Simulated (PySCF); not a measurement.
**C3H10BP: spin–spin coupling calculation**

C3H10BP, SMILES CCCBP, computed with OPBE/3-21G indirect spin-spin coupling, non-relativistic, gas phase (PySCF 2.14.0).

The geometry comes from this level: GFN2-xTB.

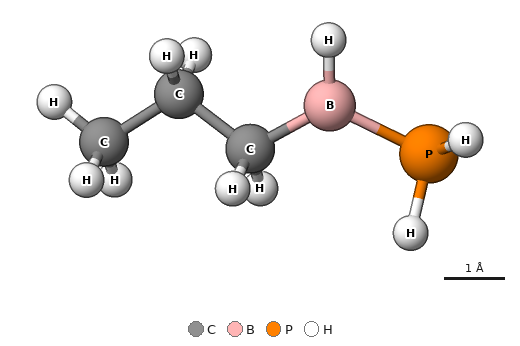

**Figure 1.** The structure (ball-and-stick view, seen at a tilt).

Input
```
{"job": {"kind": "j", "xc": "OPBE", "basis": "3-21G"}, "charge": 0, "multiplicity": 1}
C     -2.310719    -0.421768    -0.180965
C     -1.153689     0.369010     0.419045
C      0.206057    -0.169598    -0.038140
B      1.471873     0.535585     0.580615
P      3.093650     0.546588    -0.348135
H     -2.278212    -0.380884    -1.268097
H     -3.264862    -0.015476     0.147672
H     -2.260085    -1.465561     0.123841
H     -1.241581     1.416840     0.124609
H     -1.210859     0.327456     1.508647
H      0.257053    -1.230630     0.239907
H      0.239833    -0.163938    -1.133079
H      1.398198     1.142320     1.580903
H      3.968809     0.231300     0.671700
H      3.080120    -0.713254    -0.914542
```

The first line tells a small driver script what to run in PySCF; the rest is the geometry in Å.

Machine: 1 CPU thread, shared host.

Run as:
```bash
OMP_NUM_THREADS=1 python <driver script> task.json out
```

What the program printed
```
coarse grid: 12168 points
cycle   1  E = -483.8257014385  dE = -1.832e-01  |g| = 4.072e-01  |ddm| = 3.405e+00
cycle   2  E = -483.7850663827  dE =  4.064e-02  |g| = 5.602e-01  |ddm| = 1.427e+00
cycle   3  E = -483.8754366160  dE = -9.037e-02  |g| = 4.206e-02  |ddm| = 8.435e-01
cycle   4  E = -483.8759265522  dE = -4.899e-04  |g| = 2.314e-02  |ddm| = 1.022e-01
cycle   5  E = -483.8761117964  dE = -1.852e-04  |g| = 4.697e-03  |ddm| = 3.811e-02
cycle   6  E = -483.8761196959  dE = -7.899e-06  |g| = 9.967e-04  |ddm| = 9.315e-03
final grid: 110480 points
cycle   7  E = -483.8931520044  dE = -6.387e-05  |g| = 2.121e-02  |ddm| = 5.480e-02
cycle   8  E = -483.8928797162  dE =  2.723e-04  |g| = 3.387e-02  |ddm| = 7.988e-02
cycle   9  E = -483.8933003349  dE = -4.206e-04  |g| = 2.584e-03  |ddm| = 5.653e-02
cycle  10  E = -483.8933032220  dE = -2.887e-06  |g| = 5.053e-04  |ddm| = 5.451e-03
cycle  11  E = -483.8933033031  dE = -8.108e-08  |g| = 6.630e-05  |ddm| = 8.941e-04
cycle  12  E = -483.8933033045  dE = -1.390e-09  |g| = 2.605e-05  |ddm| = 1.441e-04
cycle  13  E = -483.8933033048  dE = -2.469e-10  |g| = 5.733e-06  |ddm| = 4.242e-05
```

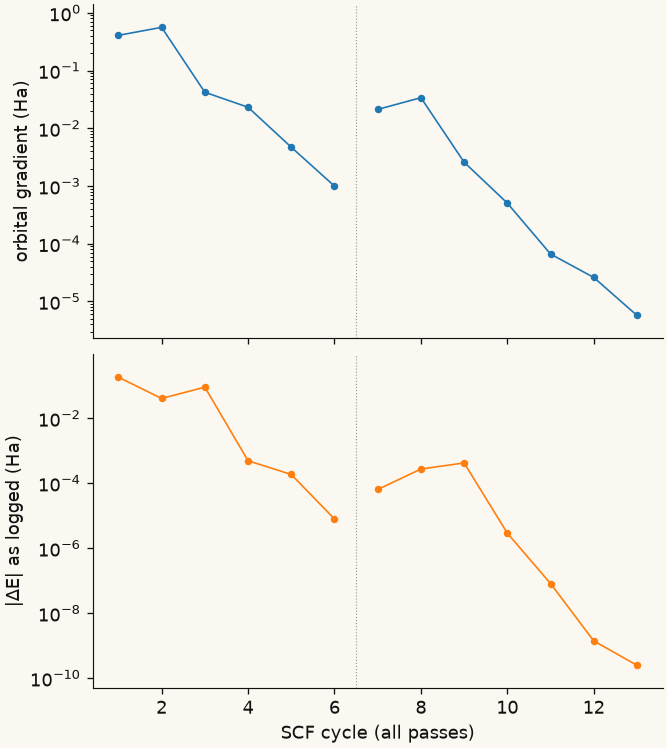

**Figure 2.** Convergence of the self-consistent field: orbital gradient and size of the energy change against the SCF cycle. The dotted line marks the change from a coarse to the final integration grid. The first 6 cycles use a coarse grid, the final grid takes over at cycle 7, and the field converges after 13 cycles in all.

```
converged SCF energy = -483.8933033048

Indirect spin-spin couplings (Hz)
  i      j    bonds     total        FC       PSO       DSO        SD
  0 C    1 C    1     24.788    24.711    -0.097     0.174         -
  0 C    2 C    2     -1.078    -0.961    -0.118     0.001         -
  0 C    3 B    3      4.738     4.701     0.078    -0.067     0.027
  0 C    5 H    1     91.831    90.020     1.103     0.708         -
  0 C    6 H    1     90.648    88.841     1.126     0.680         -
  0 C    7 H    1     91.752    89.932     1.111     0.709         -
  0 C    8 H    2     -3.348    -3.300     0.153    -0.202         -
  0 C    9 H    2     -3.416    -3.359     0.148    -0.204         -
  0 C   10 H    3      2.292     2.267    -0.005     0.030         -
  0 C   11 H    3      1.596     1.565     0.000     0.031         -
  0 C   12 H    4     -0.263    -0.194     0.122    -0.190         -
  1 C    2 C    1     23.712    23.531    -0.023     0.203         -
  1 C    3 B    2     -0.999    -0.957    -0.029     0.016    -0.028
  1 C    4 P    3      3.032     2.885     0.140    -0.054     0.061
  1 C    5 H    2     -4.035    -4.015     0.161    -0.182         -
  1 C    6 H    2     -3.170    -3.131     0.161    -0.200         -
  1 C    7 H    2     -3.866    -3.832     0.150    -0.183         -
  1 C    8 H    1     96.276    94.445     0.920     0.911         -
  1 C    9 H    1     96.236    94.412     0.913     0.911         -
  1 C   10 H    2     -4.545    -4.632     0.166    -0.079         -
  1 C   11 H    2     -2.660    -2.747     0.176    -0.089         -
  1 C   12 H    3      4.170     4.073     0.006     0.091         -
  1 C   13 H    4     -0.462    -0.326     0.063    -0.199         -
  2 C    3 B    1     37.689    38.868    -1.482     0.220     0.084
  2 C    4 P    2     -3.964    -2.978    -0.837     0.000    -0.150
  2 C    5 H    3      1.750     1.745    -0.015     0.020         -
  2 C    6 H    3      7.257     7.521     0.156    -0.420         -
  2 C    7 H    3      1.670     1.680    -0.022     0.012         -
  2 C    8 H    2     -3.004    -3.051     0.158    -0.111         -
  2 C    9 H    2     -3.207    -3.231     0.143    -0.119         -
  2 C   10 H    1     84.743    82.457     1.333     0.953         -
  2 C   11 H    1     89.385    87.256     1.182     0.947         -
  2 C   12 H    2     -1.269    -0.962    -0.220    -0.087         -
  2 C   13 H    3      3.323     3.593    -0.009    -0.261         -
  2 C   14 H    3      2.541     2.480    -0.081     0.141         -
  3 B    4 P    1     28.945    40.474   -11.934     0.158     0.247
  3 B    5 H    4     -0.366    -0.290     0.141    -0.231     0.014
  3 B    6 H    4      0.723     0.860     0.166    -0.307     0.004
  3 B    7 H    4     -0.348    -0.259     0.114    -0.216     0.013
  3 B    8 H    3      1.004     0.981    -0.026     0.066    -0.016
  3 B    9 H    3      1.697     1.784    -0.159     0.083    -0.011
  3 B   10 H    2     -0.438    -0.592    -0.019    -0.066     0.238
  3 B   11 H    2     -2.337    -1.946    -0.320    -0.148     0.076
  3 B   12 H    1     94.283    94.578    -1.507     0.846     0.366
  3 B   13 H    2     -1.434    -0.794    -0.501    -0.173     0.033
  3 B   14 H    2     -2.268    -1.532    -0.559    -0.187     0.010
  4 P    8 H    4     -0.208    -0.189     0.170    -0.136    -0.053
  4 P    9 H    4     -0.211    -0.337     0.218    -0.254     0.162
  4 P   10 H    3     11.825    12.435    -0.382    -0.160    -0.068
  4 P   11 H    3     15.602    16.187    -0.437     0.095    -0.244
  4 P   12 H    2     -3.257     0.180    -2.683    -0.259    -0.495
  4 P   13 H    1    139.058   132.845     5.597     0.453     0.163
  4 P   14 H    1    134.517   128.374     5.561     0.482     0.100
  5 H    6 H    2    -14.537   -13.098     1.104    -2.543         -
  5 H    7 H    2    -14.088   -12.698     1.067    -2.458         -
  5 H    8 H    3      2.258     2.648     0.133    -0.523         -
  5 H    9 H    3      7.985     9.714     1.103    -2.831         -
  5 H   10 H    4     -0.396    -0.098     0.131    -0.430         -
  5 H   11 H    4      0.494    -0.246    -0.648     1.389         -
  5 H   12 H    5     -0.459    -0.007     0.424    -0.877         -
  5 H   13 H    6     -0.498    -0.007     0.206    -0.697         -
  6 H    7 H    2    -14.408   -12.967     1.104    -2.546         -
  6 H    8 H    3      1.977     2.334     0.117    -0.474         -
  6 H    9 H    3      1.871     2.251     0.127    -0.506         -
  6 H   10 H    4     -1.033    -0.158     0.610    -1.484         -
  6 H   11 H    4     -1.174    -0.316     0.603    -1.461         -
  6 H   12 H    5     -0.427    -0.097     0.356    -0.685         -
  6 H   13 H    6     -0.445     0.012     0.258    -0.715         -
  6 H   14 H    6     -0.179     0.151     0.289    -0.618         -
  7 H    8 H    3      7.979     9.704     1.106    -2.831         -
  7 H    9 H    3      2.385     2.771     0.122    -0.509         -
  7 H   10 H    4      0.466    -0.245    -0.648     1.359         -
  7 H   11 H    4     -0.378    -0.081     0.137    -0.434         -
  7 H   12 H    5     -0.355    -0.021     0.323    -0.658         -
  7 H   13 H    6     -0.319     0.032     0.166    -0.518         -
  8 H    9 H    2    -14.095   -13.077     0.993    -2.012         -
  8 H   10 H    3      7.506     9.074     1.122    -2.690         -
  8 H   11 H    3      2.089     2.347     0.091    -0.349         -
  8 H   13 H    5     -0.458     0.145     0.223    -0.826         -
  8 H   14 H    5     -0.482    -0.047     0.254    -0.689         -
  9 H   10 H    3      2.034     2.273     0.094    -0.333         -
  9 H   11 H    3      7.097     8.666     1.108    -2.676         -
  9 H   12 H    4      0.373    -0.207    -0.434     1.014         -
  9 H   13 H    5     -0.277     0.074     0.155    -0.506         -
  9 H   14 H    5     -0.465    -0.052     0.284    -0.697         -
 10 H   11 H    2    -17.909   -17.275     0.910    -1.543         -
 10 H   12 H    3     -1.727    -1.086     0.414    -1.055         -
 10 H   13 H    4      2.523     3.022     0.064    -0.563         -
 10 H   14 H    4      0.937     0.372    -0.260     0.826         -
 11 H   12 H    3      3.045     4.259     0.597    -1.811         -
 11 H   14 H    4      1.137     0.456    -0.372     1.053         -
 12 H   13 H    3      1.960     2.106    -0.114    -0.032         -
 12 H   14 H    3      4.557     6.219     0.244    -1.907         -
 13 H   14 H    2     -9.118    -8.150     0.287    -1.255         -
```

Key numbers

```tsv
quantity	value
outcome	converged
total energy	−483.893303 hartree
HOMO	−6.15 eV
LUMO	−1.91 eV
dipole moment	1.48 D
wall time	6.8 s
peak memory	0.36 GiB
```

Notes

Settings chosen away from the usual ones: OPBE/3-21G.

Hardware: one thread of Arm Neoverse V2. The machine was shared with other jobs.
